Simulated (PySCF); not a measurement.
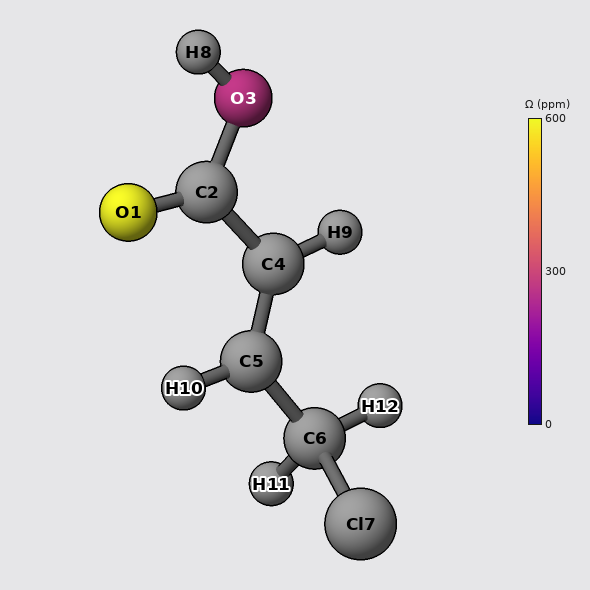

The O atoms are coloured by the span of their shielding tensor. The geometry was computed by an optimisation with GFN2-xTB. No frequency run is at hand to confirm it as a minimum. Method: GIAO PBE0/pcSseg-1 NMR shielding, non-relativistic, gas phase (PySCF 2.14.0). Principal shieldings σ11 ≤ σ22 ≤ σ33, span Ω = σ33 − σ11, skew κ = 3(σiso − σ22)/Ω.

Which O atom has the most anisotropic shielding?

O1, with a span of 591 ppm.

Give the shielding tensors of the O atoms.

```tsv
atom	σ11	σ22	σ33	σiso	Ω	κ
O1	−299.3	−224.2	291.9	−77.2	591.2	0.75
O3	−20.6	144.2	247.2	123.6	267.7	−0.23
```

Shieldings and span in ppm.

The PBE0/pcSseg-1 NMR shielding run behind this (12 atoms in its input) needed 25 s of wall time on one thread (processor not recorded).
